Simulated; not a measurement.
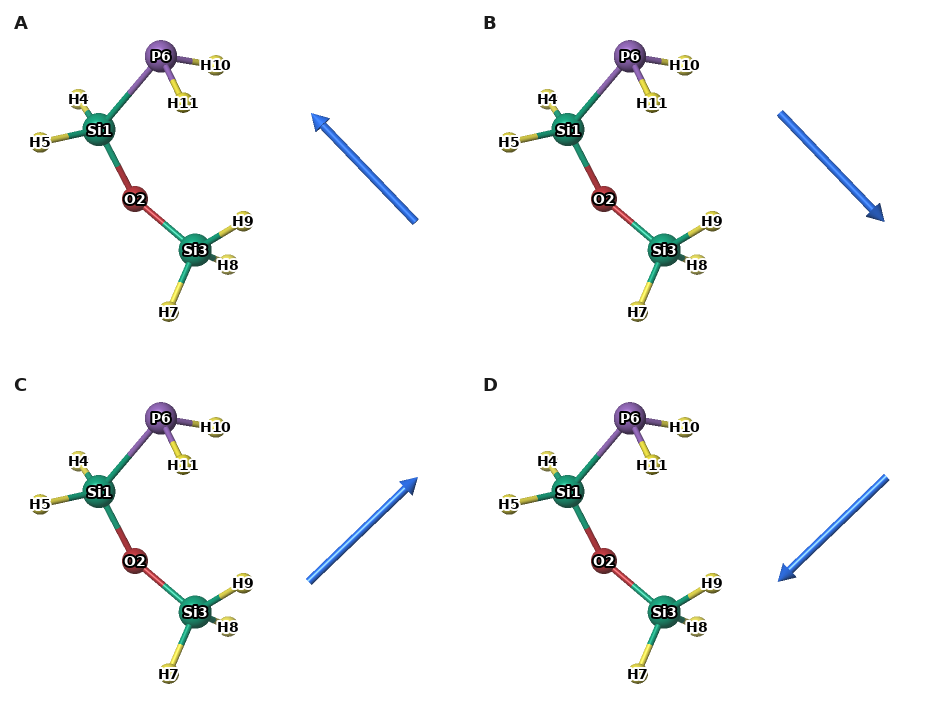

The same molecule four times, each with an arrow. The computed geometry is a stationary point of PBE0-D4/def2-TZVP, a saddle point of order 1. Level of theory: RKS PBE0-D4/def2-TZVP.

### Which arrow points along the dipole moment, from the negative to the positive end?

B. The dipole moment is 0.70 D; it points from the side of H4 to the side of H7, H8 (the outermost atoms at the two ends).

Timing: the PBE0-D4/def2-TZVP vibrational analysis behind this (11 atoms in its input) needed 64 s of wall time on 8 threads of Arm Neoverse V2. The host was shared, and the program was a development build.
